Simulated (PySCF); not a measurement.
## What a change does: excited-state calculation on CH₉NOSi₂

System: CH₉NOSi₂.
Method of run 1: TDDFT PBE0/def2-SVP, vertical, gas phase, core orbitals frozen in the response (PySCF 2.14.0).

The geometry comes from this level: PBE0-D3(BJ)/def2-SVP. Text and figures count atoms from 1; the logs count them from 0 in places.

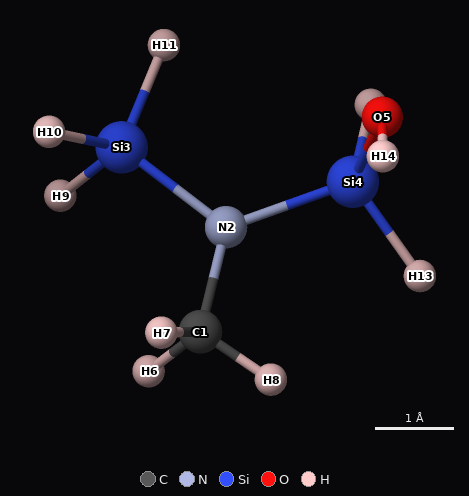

Figure 1. The structure (ball-and-stick view, seen at a tilt; atoms are numbered from 1 in the order of the input).

**The input, run 1**
```
{"job": {"kind": "uv", "xc": "PBE0", "basis": "def2-SVP"}, "charge": 0, "multiplicity": 1}
C     -0.915703    -1.316165     0.360162
N     -0.217977    -0.061186     0.110384
Si    -1.174424     1.398787     0.222130
Si     1.509252    -0.036491    -0.088905
O      2.383569     0.251535     1.300128
H     -1.829552    -1.398384    -0.254423
H     -1.218599    -1.433667     1.417356
H     -0.278346    -2.176435     0.100810
H     -2.307270     1.350588    -0.755663
H     -1.773896     1.561203     1.585739
H     -0.287054     2.559342    -0.073968
H      1.885785     1.086028    -0.982641
H      1.863218    -1.377130    -0.650971
H      2.353087    -0.425793     1.981833
```

The first line tells a small driver script what to run in PySCF; the rest is the geometry in Å.

Launched with:
```bash
OMP_NUM_THREADS=1 python <driver script> task.json out
```

Hardware: 1 CPU thread, shared host.

**Output (run 1)**
```
coarse grid: 12064 points
cycle   1  E = -751.5931812355  dE =  2.048e-01  |g| = 7.322e-01  |ddm| = 3.453e+00
cycle   2  E = -751.4531712141  dE =  1.400e-01  |g| = 1.109e+00  |ddm| = 1.561e+00
cycle   3  E = -751.6970689562  dE = -2.439e-01  |g| = 6.308e-02  |ddm| = 1.045e+00
cycle   4  E = -751.6976230188  dE = -5.541e-04  |g| = 4.020e-02  |ddm| = 8.644e-02
cycle   5  E = -751.6979654153  dE = -3.424e-04  |g| = 9.671e-03  |ddm| = 4.111e-02
cycle   6  E = -751.6979863823  dE = -2.097e-05  |g| = 1.834e-03  |ddm| = 9.956e-03
cycle   7  E = -751.6979871348  dE = -7.524e-07  |g| = 4.819e-04  |ddm| = 1.861e-03
final grid: 105608 points
cycle   8  E = -751.7936605542  dE = -1.140e-05  |g| = 7.176e-03  |ddm| = 1.846e-02
cycle   9  E = -751.7936459354  dE =  1.462e-05  |g| = 1.089e-02  |ddm| = 1.514e-02
cycle  10  E = -751.7936721754  dE = -2.624e-05  |g| = 9.993e-04  |ddm| = 9.449e-03
cycle  11  E = -751.7936723962  dE = -2.208e-07  |g| = 1.110e-04  |ddm| = 8.089e-04
cycle  12  E = -751.7936723989  dE = -2.705e-09  |g| = 3.645e-05  |ddm| = 1.319e-04
cycle  13  E = -751.7936723992  dE = -2.399e-10  |g| = 1.800e-05  |ddm| = 4.962e-05
converged SCF energy = -751.7936723992

Static polarisability (au): isotropic 66.411, principal 59.620 67.563 72.049

Singlet excitations
state   eV       nm        f      main configurations
  1   6.4378    192.6   0.00360   H->L 0.97
  2   7.3376    169.0   0.01667   H->L+2 0.55, H->L+1 0.41
  3   7.4112    167.3   0.09007   H->L+1 0.54, H->L+2 0.43
  4   7.9744    155.5   0.03643   H->L+3 0.86
  5   8.1120    152.8   0.01338   H-1->L 0.74, H-1->L+1 0.20
  6   8.1843    151.5   0.01891   H->L+4 0.80, H->L+3 0.08
  7   8.3952    147.7   0.06736   H->L+5 0.88
  8   8.5560    144.9   0.00772   H-1->L+1 0.35, H-2->L 0.20, H->L+6 0.19
  9   8.6262    143.7   0.02501   H->L+6 0.71, H-1->L+1 0.17
 10   8.7610    141.5   0.07292   H-2->L 0.66, H-1->L+1 0.15

Triplet excitations (Tamm-Dancoff, eV): 6.0891 6.8457 7.1292 7.4926
```

For run 2 the input was changed thus:
```diff
-"basis": "def2-SVP"
+"basis": "def2-TZVPD"
```

How does run 2 compare with run 1?

The total energy of run 2 is 260.6 kcal/mol lower, which measures the change of settings and not a stability. The HOMO goes from −7.10 to −7.23 eV. The LUMO goes from 0.76 to −0.17 eV. The dipole moment goes from 2.14 to 2.03 D. The lowest excitation goes from 6.44 to 5.90 eV. The strongest computed line goes from 7.41 to 6.37 eV (the strongest in each run, whichever transition that is). Diffuse functions give room to the loosely bound empty orbitals, which lowers the LUMO. The number of SCF iterations is the same. The basis functions go from 123 to 281.

**Output (run 2)**
```
coarse grid: 12064 points
cycle   1  E = -752.1051414235  dE =  2.067e-01  |g| = 7.797e-01  |ddm| = 3.114e+00
cycle   2  E = -751.9174463515  dE =  1.877e-01  |g| = 1.255e+00  |ddm| = 1.375e+00
cycle   3  E = -752.2145465052  dE = -2.971e-01  |g| = 8.201e-02  |ddm| = 8.369e-01
cycle   4  E = -752.2153382651  dE = -7.918e-04  |g| = 5.118e-02  |ddm| = 8.720e-02
cycle   5  E = -752.2158439712  dE = -5.057e-04  |g| = 1.385e-02  |ddm| = 4.103e-02
cycle   6  E = -752.2158828971  dE = -3.893e-05  |g| = 2.646e-03  |ddm| = 1.235e-02
cycle   7  E = -752.2158843022  dE = -1.405e-06  |g| = 7.524e-04  |ddm| = 2.206e-03
final grid: 105608 points
cycle   8  E = -752.2089192589  dE = -3.805e-05  |g| = 7.518e-03  |ddm| = 1.231e-01
cycle   9  E = -752.2089047100  dE =  1.455e-05  |g| = 1.114e-02  |ddm| = 1.370e-02
cycle  10  E = -752.2089307423  dE = -2.603e-05  |g| = 1.278e-03  |ddm| = 7.538e-03
cycle  11  E = -752.2089310586  dE = -3.163e-07  |g| = 2.445e-04  |ddm| = 9.009e-04
cycle  12  E = -752.2089310719  dE = -1.331e-08  |g| = 4.357e-05  |ddm| = 2.811e-04
cycle  13  E = -752.2089310723  dE = -4.070e-10  |g| = 1.068e-05  |ddm| = 5.996e-05
converged SCF energy = -752.2089310723

Static polarisability (au): isotropic 78.921, principal 70.300 79.965 86.499

Singlet excitations
state   eV       nm        f      main configurations
  1   5.8986    210.2   0.01011   H->L 0.84, H->L+1 0.14
  2   6.3730    194.5   0.03874   H->L+1 0.82, H->L 0.14
  3   6.5977    187.9   0.03408   H->L+2 0.97
  4   6.8099    182.1   0.00173   H->L+3 0.89
  5   7.1100    174.4   0.00367   H->L+4 0.87
  6   7.3108    169.6   0.03555   H->L+5 0.75, H->L+6 0.20
  7   7.4059    167.4   0.00321   H-1->L 0.86
  8   7.4632    166.1   0.00723   H->L+7 0.53, H->L+6 0.27, H->L+4 0.10
  9   7.5239    164.8   0.01303   H->L+6 0.45, H->L+7 0.37, H->L+5 0.10
 10   7.8351    158.2   0.02880   H->L+8 0.70, H->L+9 0.11, H-2->L 0.09

Triplet excitations (Tamm-Dancoff, eV): 5.6559 6.0581 6.3594 6.6512
```

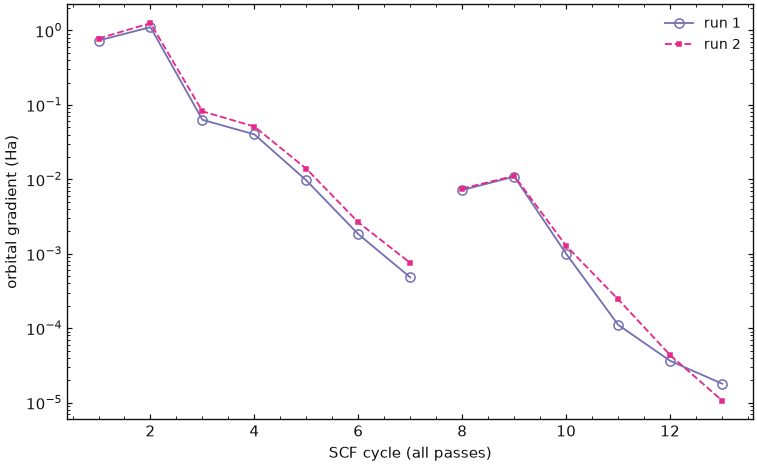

Figure 2. Convergence of the two runs: orbital gradient against the SCF cycle. A break in a curve parts two SCF passes (coarse and final grid). Run 1 takes 13 cycles in all, and run 2 takes 13.

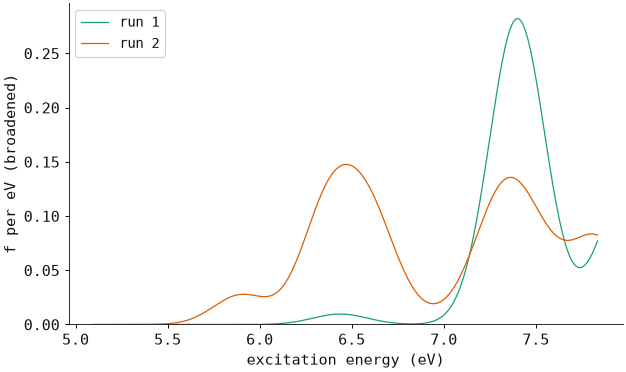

Figure 3. Absorption of the two runs from their computed states, each broadened by a Gaussian of 0.35 eV full width; the range ends where the shorter list of states ends.

**The two runs side by side**

| quantity | run 1 | run 2 |
| --- | --- | --- |
| outcome | converged | converged |
| total energy (hartree) | −751.793672 | −752.208931 |
| HOMO (eV) | −7.10 | −7.23 |
| LUMO (eV) | 0.76 | −0.17 |
| dipole moment (D) | 2.14 | 2.03 |
| lowest excitation (eV) | 6.44 | 5.90 |
| SCF iterations | 13 | 13 |
| strongest computed line (eV) | 7.41 | 6.37 |
| basis functions | 123 | 281 |
| wall time (shared host) | 13 s | 45 s |

Hardware used for the timed runs behind this: one thread of Arm Neoverse V2. The machines were shared with other jobs.
